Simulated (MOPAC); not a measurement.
Property calculation of GaHF

- system: GaHF, multiplicity 2
- method: PM6, ROHF (MOPAC 23.2.5)

The geometry was optimised with PM6.

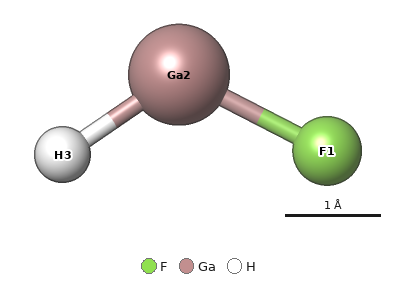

The structure as given in the input (ball-and-stick view, seen on its broad side; atoms are numbered from 1 in the order of the input). Sticks mark near contacts.

Summary

| quantity | value |
| --- | --- |
| outcome | converged |
| heat of formation | −28.43 kcal/mol |
| basis functions | 9 |
| dipole moment | 2.72 D |
| hardware | 1 thread of Arm Neoverse V1, 24 GiB of memory available, shared host |
| peak memory | 0.12 GiB |

MOPAC's energies along a path are heats of formation.

Input file (run.mop)
```
PM6 DOUBLET BONDS MULLIK CHARGE=0 1SCF RHF LOCALIZE AUX(PRECISION=6) T=10M THREADS=1
FGaH
[F][GaH]
F     -1.306440 1     0.488269 1    -0.653440 1
Ga     0.267705 1     0.477205 1     0.120071 1
H      0.904793 1    -0.850198 1     0.412588 1
```

Run as:
```bash
mopac run.mop
```

Log
```
MOPAC v23.2.5
PM6 CALCULATION RESULTS

 *  PM6        - The PM6 Hamiltonian to be used
 *  DOUBLET    - SPIN STATE DEFINED AS A DOUBLET
 *  RHF        - RESTRICTED HARTREE-FOCK CALCULATION
 *
 *
 *
 *                 CHARGE ON SYSTEM = 0
 *
 *
 *
 *  1SCF       - DO 1 SCF AND THEN STOP
 *  THREADS=1  - MULTI-THREADING NOT USED
 *  AUX        - OUTPUT AUXILIARY INFORMATION
 *  BONDS      - FINAL BOND-ORDER MATRIX TO BE PRINTED
 *  LOCALIZE   - LOCALIZED ORBITALS TO BE PRINTED
 *  MULLIK     - THE MULLIKEN ANALYSIS TO BE PERFORMED
PM6 DOUBLET BONDS MULLIK CHARGE=0 1SCF RHF LOCALIZE AUX(PRECISION=6) T=10M THREADS=1
 FGaH
 [F][GaH]
   ATOM   CHEMICAL          X               Y               Z
  NUMBER   SYMBOL      (ANGSTROMS)     (ANGSTROMS)     (ANGSTROMS)

     1       F         -1.30644000  *   0.48826900  *  -0.65344000  *
     2      Ga          0.26770500  *   0.47720500  *   0.12007100  *
     3       H          0.90479300  *  -0.85019800  *   0.41258800  *

          CARTESIAN COORDINATES

    NO.       ATOM           X           Y           Z

     1         F         -1.3064      0.4883     -0.6534
     2        Ga          0.2677      0.4772      0.1201
     3         H          0.9048     -0.8502      0.4126

           Empirical Formula: H F Ga  =     3 atoms

      MOLECULAR POINT GROUP   :   Cs

 DOUBLET STATE CALCULATION

      THERE ARE    5 DOUBLY FILLED LEVELS

      RHF CALCULATION, NO. OF DOUBLY OCCUPIED LEVELS = 5

                       NO. OF SINGLY OCCUPIED LEVELS =    1

 -------------------------------------------------------------------------------
 PM6 DOUBLET BONDS MULLIK CHARGE=0 1SCF RHF LOCALIZE AUX(PRECISION=6) T=10M THREADS=1
 FGaH
 [F][GaH]

     1SCF WAS SPECIFIED, SO BFGS WAS NOT USED
     SCF FIELD WAS ACHIEVED

                              PM6 CALCULATION

          FINAL HEAT OF FORMATION =        -28.42780 KCAL/MOL =    -118.94193 KJ/MOL

          COSMO AREA              =         73.11 SQUARE ANGSTROMS
          COSMO VOLUME            =         55.70 CUBIC ANGSTROMS

          IONIZATION POTENTIAL    =          9.496305 EV          STATE:   1 DOUBLET A'
          HOMO (SOMO) LUMO (EV)   =      -13.592 ( -5.653) -0.567
          NO. OF FILLED LEVELS    =          5
          AND NO. OF OPEN LEVELS  =          1
          MOLECULAR WEIGHT        =         89.7413         POINT GROUP:  Cs

          MOLECULAR DIMENSIONS (Angstroms)

            Atom       Atom       Distance
            H     3    F     1     2.79597
           Ga     2    H     3     0.82999
           Ga     2    F     1     0.00000

          SCF CALCULATIONS        =          1

          WALL-CLOCK TIME         =      0.008 SECONDS
          COMPUTATION TIME        =      0.008 SECONDS

   ATOM   CHEMICAL          X               Y               Z
  NUMBER   SYMBOL      (ANGSTROMS)     (ANGSTROMS)     (ANGSTROMS)

     1       F         -1.30644000  *   0.48826900  *  -0.65344000  *
     2      Ga          0.26770500  *   0.47720500  *   0.12007100  *
     3       H          0.90479300  *  -0.85019800  *   0.41258800  *

                             CARTESIAN COORDINATES

   1    F       -1.306440000     0.488269000    -0.653440000
   2   Ga        0.267705000     0.477205000     0.120071000
   3    H        0.904793000    -0.850198000     0.412588000

           Empirical Formula: H F Ga  =     3 atoms

      MOLECULAR POINT GROUP   :   Cs

                  EIGENVALUES
 -39.23623 -17.96011 -14.95580 -14.83739 -13.59233  -5.65325  -0.56713   1.46689
   3.58188

              NET ATOMIC CHARGES AND DIPOLE CONTRIBUTIONS

  ATOM NO.   TYPE          CHARGE      No. of ELECS.   s-Pop       p-Pop
    1          F          -0.349401        7.3494     1.96434     5.38506
    2         Ga           0.239524        2.7605     1.49989     1.26059
    3          H           0.109877        0.8901     0.89012
 DIPOLE           X         Y         Z       TOTAL
 POINT-CHG.     2.978    -0.719     1.453     3.391
 HYBRID        -0.718    -0.330    -0.358     0.868
 SUM            2.260    -1.049     1.094     2.721

          ATOMIC ORBITAL ELECTRON POPULATIONS

     Atom    s        px        py        pz
    1  F   1.96434   1.57405   1.96081   1.85021
    2 Ga   1.49989   0.40898   0.70774   0.14387
    3  H   0.89012

          BONDING CONTRIBUTION OF EACH M.O.

  0.1657  1.2888  0.2365  0.2375  1.5691 -0.1402 -0.2375 -1.3900 -1.7300

            (VALENCIES)   BOND ORDERS

     1  F     (0.997)     2 Ga 0.904     3  H 0.025

     2 Ga     (2.443)     1  F 0.904     3  H 0.866

     3  H     (0.988)     2 Ga 0.866     1  F 0.025

          NUMBER OF ITERATIONS =   4
          LOCALIZATION VALUE =   3.974085087

 NUMBER OF CENTERS  LMO ENERGY     COMPOSITION OF ORBITALS
                                   (AS PERCENT OF THE LMO)

  1    1.0099        -37.29561   F 1 99.51
  2    1.8389        -16.87423   GA2 64.80   H 3 35.20
  3    1.8066        -16.63575   F 1 68.33   GA2 29.35   H 3  2.32
  4    1.0575        -14.93889   F 1 97.20   GA2  2.80
  5    1.0631        -14.83739   F 1 96.94   GA2  3.06

                     LOCALIZED ORBITALS

    ROOT NO.    1           2           3           4           5

           -37.29561   -16.87423   -16.63575   -14.93889   -14.83739

  S  F   1   0.97503    -0.00294     0.17674     0.01519    -0.00000
 PX  F   1  -0.18606     0.00308     0.71658    -0.13469    -0.43425
 PY  F   1  -0.03603     0.00011     0.11500     0.97521    -0.01372
 PZ  F   1  -0.09201     0.00152     0.35398    -0.05106     0.88353

  S Ga   2  -0.02516     0.72259     0.31031     0.02967     0.00000
 PX Ga   2  -0.03607     0.20223    -0.37384     0.06776    -0.07718
 PY Ga   2  -0.03919    -0.27553     0.15687     0.14571    -0.00244
 PZ Ga   2  -0.01834     0.09512    -0.18130     0.03557     0.15703

  S  H   3   0.03373     0.59328    -0.15236     0.00346     0.00000

          BONDING CONTRIBUTION OF EACH M.O.

  0.0241  1.5639  1.5198  0.1523  0.2375 -0.1402 -0.2375 -1.3900 -1.7300

           MULLIKEN POPULATION ANALYSIS

        MULLIKEN POPULATIONS AND CHARGES

      NO.  ATOM   POPULATION      CHARGE
        1    F     7.366954     -0.366954
        2   Ga     2.758447      0.241553
        3    H     0.874599      0.125401

 *                    *
 * JOB ENDED NORMALLY *
 *                    *

 TOTAL JOB TIME:             0.01 SECONDS

 == MOPAC DONE ==
```

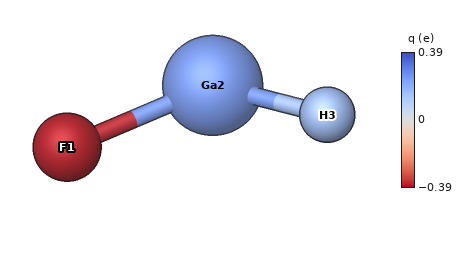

Mulliken charges, as the colour of each atom (ball-and-stick view, seen at an oblique angle; atoms are numbered from 1 in the order of the input). By element: F −0.37, Ga +0.24 and H +0.13 e.
